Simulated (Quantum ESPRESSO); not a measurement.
# The band structure of WSeS

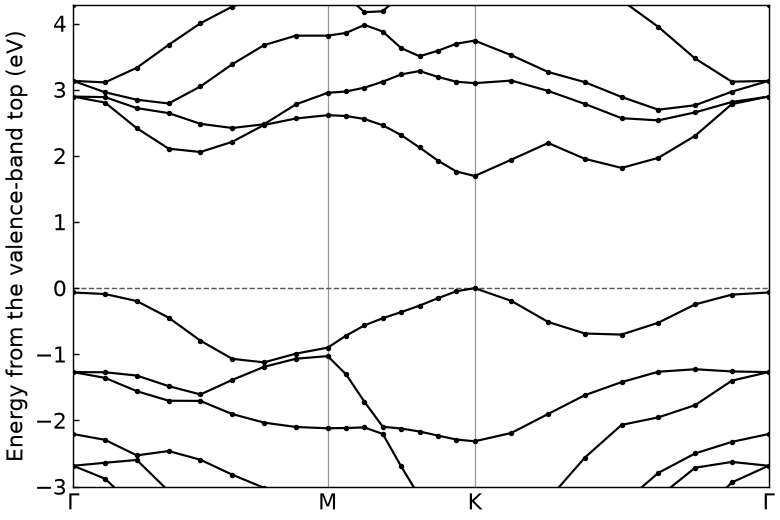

A single layer of WSeS with a hexagonal cell, 3.3 Å from its lowest to its highest nuclei; a = 3.253 Å in the plane. The plot shows bands calculated in Quantum ESPRESSO with the PBE functional (a plane-wave cutoff of 1415 eV). Dots are the computed points. Zero is the top of the valence band.

Both band edges lie at K on this path. The gap is 1.70 eV and direct on this path, to within 0.01 eV. Gaps from PBE tend to fall short of measured ones, often by a third or more. Spin–orbit coupling is left out.

Wall times in the study that this comes from, which may hold more runs than are used here (Quantum ESPRESSO's pw.x, PBE, WSeS, 3 atoms, cutoff 104 Ry), all on 4 MPI ranks of Arm Neoverse V1, shared host:

| run | k-mesh | wall time |
| --- | --- | --- |
| SCF | 12×12×1 | 48 s |
| bands at fixed density | – | 19 s |

Each time is that of one step. Some steps read the files of earlier runs, which need not all be listed here.

[This study's Quantum ESPRESSO runs used version 7.5.]
